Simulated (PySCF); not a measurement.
C2H2O4, SMILES `OC(=O)C(O)=O`.

Level of theory: BHandHLYP/6-31+G* (PySCF), at a geometry from GFN2-xTB. No frequency check shows the geometry to be a minimum.

Input

```python
import numpy as np
from pyscf import gto, scf, dft, tdscf
from pyscf.scf import atom_ks, atom_hf
from scipy.linalg import block_diag

def solve(mol, dm0=None, hcore=None):
    mf = (dft.UKS if mol.spin else dft.RKS)(mol, xc='bhandhlyp')
    mf.grids.level = 3
    mf = mf.density_fit(auxbasis='def2-universal-jkfit')
    mf.conv_tol, mf.max_cycle = 1e-8, 80
    if hcore is not None:
        mf.get_hcore = lambda *args: hcore
    mf.kernel(dm0)
    if not mf.converged:
        mf = mf.newton().run(mf.mo_coeff, mf.mo_occ, max_cycle=30)
    assert mf.converged, 'SCF not converged'
    return mf

mol = gto.M(atom='''
O     -1.47453     0.94738     0.00000
C     -0.75429    -0.16287     0.00000
O     -1.20367    -1.27301     0.00000
C      0.75429     0.16287     0.00000
O      1.47453    -0.94738     0.00000
O      1.20367     1.27301     0.00000
H     -2.42633     0.75003     0.00000
H      2.42633    -0.75003     0.00000
''', basis='6-31+g*', charge=0, spin=0, verbose=4)
mf = solve(mol)
td = mf.TDDFT()
td.nstates, td.singlet, td.conv_tol = 5, True, 1e-5
td.kernel()
td.analyze()
x, y = np.array([p[0] for p in td.xy]), np.array([p[1] + 0 * p[0] for p in td.xy])
f, mu = td.oscillator_strength(), td.transition_dipole()
nto = [td.get_nto(state=i + 1, verbose=4) for i in range(len(td.e))]
# spherically averaged free atoms, for the promolecule
atm = atom_ks.get_atm_nrks(mol, xc='bhandhlyp')
pro = block_diag(*[(atm[a[0]][2] * atm[a[0]][3]) @ atm[a[0]][2].T for a in mol._atom])
np.savez('result.npz', e=td.e, f=f, ok=td.converged, w=[n[0] for n in nto], nto=[n[1] for n in nto], x=x, y=y, c=mf.mo_coeff, occ=mf.mo_occ, eps=mf.mo_energy, pro=pro, mu=mu)
```

Run with:

```sh
OMP_NUM_THREADS=1 python input.py
```

The run took 5.2 min on 1 thread of Intel(R) Xeon(R) 6975P-C (Granite Rapids), with other jobs on the host, peak memory 0.77 GiB.

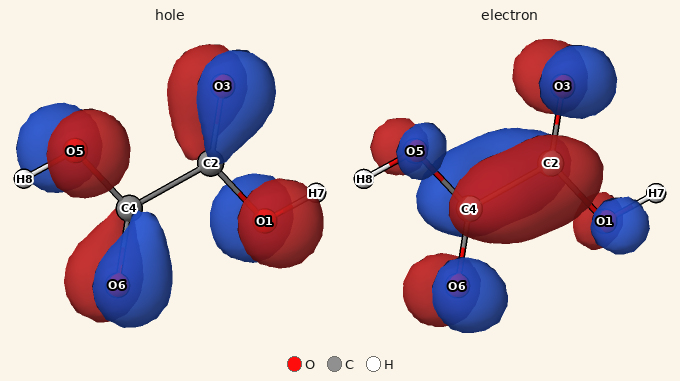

Leading natural transition orbital pair of S₃ (full linear response singlet states); the surfaces enclose about 78 % of each orbital's density.

Give its energy and the atoms that hole and electron lie on.

Answer. 7.63 eV (163 nm), f = 0.000 (dark); the leading pair carries 83 %; hole on O1, O3, O5 and O6 (21 % each) and C2 and C4 (6 % each), electron on C2 and C4 (24 % each), O3 and O6 (16 % each) and O1 and O5 (7 % each) (shares are of the whole state, not of the leading pair alone); their centroids lie 0.0 Å apart. In canonical orbitals it is mainly HOMO−1 → LUMO (83 %). The HOMO–LUMO gap is 9.05 eV.
